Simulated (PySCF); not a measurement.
# One shape, several levels: CrO3 (chromic anhydride)

Aim: a comparison of 6 runs (HF/STO-3G, HF/3-21G, B2PLYP/def2-SVP, wB97M-V/def2-SVP, B3LYP/6-31G*, SCS-MP2/def2-SVP) of CrO3 (chromic anhydride). 

The results are computed with PySCF 2.14.0.

1 further run of the same task is left out (set aside as unsound or not needed).

### Step 1. Starting point

The species is CrO3 (4 atoms), meant as a singlet with charge 0. As SMILES, `[O]=[Cr](=[O])=[O]`. Geometry: relaxed at PBE0-D4/def2-TZVP.

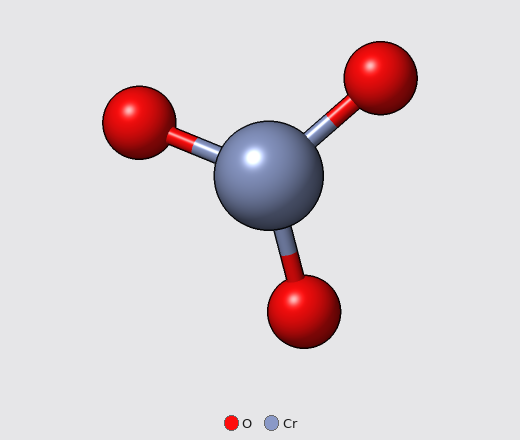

The structure, seen from a chosen angle (oxygen red, chromium light blue).

### Step 2. A single-point energy at HF/STO-3G (run 1)

input.xyz

```xyz
4

O     -1.163680    -0.584640     0.796540
Cr     0.035750     0.194420     0.166920
O      1.408990    -0.550380     0.205610
O     -0.281060     0.940610    -1.169070
```

input.py

```python
from pyscf import gto, scf

mol = gto.M(
    atom='input.xyz',
    spin=0,
    basis='sto-3g',
    max_memory=1860,
    charge=0,
    verbose=4,
)

hf = scf.RHF(mol)
hf.conv_tol = 1e-10
hf.kernel()
if not hf.converged:
    hf = hf.newton().run(hf.mo_coeff, hf.mo_occ)

etot = hf.e_tot
print('E = %.10f Eh' % etot)
```

Run with:

```sh
$ OMP_NUM_THREADS=1 python input.py
```

Standard output:

```text
PySCF version 2.14.0

[... 70 lines left out ...]
converged SCF energy = -1253.81250707366
E = -1253.8125070737 Eh
```

Run time: 0.63 s. Hardware: 1 thread of Arm Neoverse V2, shared host; peak memory 0.1 GiB.

### Step 3. The energy at HF/3-21G (run 2)

mol.xyz

```xyz
4
CrO3
O     -1.163680    -0.584640     0.796540
Cr     0.035750     0.194420     0.166920
O      1.408990    -0.550380     0.205610
O     -0.281060     0.940610    -1.169070
```

run.py

```python
from pyscf import gto, scf

mol = gto.M(
    atom='mol.xyz',
    verbose=3,
    basis='3-21g',
    spin=0,
    max_memory=1860,
)

mf = scf.RHF(mol)
mf.conv_tol = 1e-10
mf.kernel()
if not mf.converged:
    mf = mf.newton().run(mf.mo_coeff, mf.mo_occ)

energy = mf.e_tot
print('Final energy', energy)
```

Run with:

```sh
$ OMP_NUM_THREADS=1 python run.py
```

Standard output:

```text
converged SCF energy = -1261.24213757796
Final energy -1261.2421375779588
```

Run time: 0.72 s. Hardware: 1 thread of Arm Neoverse V2, shared host; peak memory 0.11 GiB.

Runs 3 to 5 aren't shown in full; the table further down has their settings and results.

### Step 4. The energy at SCS-MP2/def2-SVP (run 6)

input.py

```python
from pyscf import gto, mp

mol = gto.Mole()
mol.atom = [
    ('O', (-1.163680, -0.584640, 0.796540)),
    ('Cr', (0.035750, 0.194420, 0.166920)),
    ('O', (1.408990, -0.550380, 0.205610)),
    ('O', (-0.281060, 0.940610, -1.169070)),
]
mol.max_memory = 1860
mol.basis = 'def2-svp'
mol.spin = 0
mol.charge = 0
mol.verbose = 3
mol.build()

hf = mol.RHF()
hf.conv_tol = 1e-10
hf.kernel()
if not hf.converged:
    hf = hf.newton().run(hf.mo_coeff, hf.mo_occ)

pt = mp.MP2(hf, frozen=8).run()
e_tot = hf.e_tot + 1.2 * pt.e_corr_os + pt.e_corr_ss / 3
print('E = %.10f Eh' % e_tot)
```

Run with:

```sh
$ OMP_NUM_THREADS=1 python input.py
```

Standard output:

```text
converged SCF energy = -1267.20103126727
E(RMP2) = -1268.50984866114  E_corr = -1.30881739387058
E(SCS-RMP2) = -1268.40928003876  E_corr = -1.20824877149365
E = -1268.4092800388 Eh
```

Run time: 1.4 s. Hardware: 1 thread of Arm Neoverse V2, shared host; peak memory 0.17 GiB.

### Step 5. Overview of the runs

| run | level | frozen core orbitals | integration grid | energy (Eh) | dipole moment (D) of the reference | HOMO energy (eV) | LUMO energy (eV) | wall time |
| --- | --- | --- | --- | --- | --- | --- | --- | --- |
| 1 | HF/STO-3G | – | – | -1253.812507 | 2.95 | -8.71 | 3.36 | 0.63 s |
| 2 | HF/3-21G | – | – | -1261.242138 | 3.26 | -12.59 | -0.86 | 0.72 s |
| 3 | B2PLYP/def2-SVP | 8 | 5 | -1269.453292 | 2.93 | -11.05 | -4.01 | 15 s |
| 4 | wB97M-V/def2-SVP | – | 5 | -1269.629836 | 2.79 | -11.64 | -3.00 | 82 s |
| 5 | B3LYP/6-31G* (spherical functions) | – | 5 | -1270.042712 | 2.80 | -8.79 | -5.31 | 13 s |
| 6 | SCS-MP2/def2-SVP | 8 | – | -1268.409280 | 3.15 | -13.32 | -1.28 | 1.4 s |

### Step 6. Results

```
                                          quantity           value
                               run 6: total energy  -1268.40928 Eh
       run 6: dipole moment (Hartree–Fock density)          3.15 D
        run 6: HOMO energy (Hartree–Fock orbitals)       -13.32 eV
        run 6: LUMO energy (Hartree–Fock orbitals)        -1.28 eV
      run 6: HOMO–LUMO gap (Hartree–Fock orbitals)        12.03 eV
run 6: correlation energy (8 core orbitals frozen)     -1208.2 mEh
```

Over runs 1, 2, 3, 4, 5 the dipole moment (its size) runs from 2.79 D (wB97M-V/def2-SVP) to 3.26 D (HF/3-21G). The two ends differ in method and basis. Over runs 1, 2, 3, 4, 5 the HOMO–LUMO gap runs from 3.48 eV (B3LYP/6-31G*) to 12.08 eV (HF/STO-3G). Totals of different functionals can't be ranked against each other. In run 1 the basis is minimal, so the values are rough. All runs together took 1.9 min, the longest 82 s.
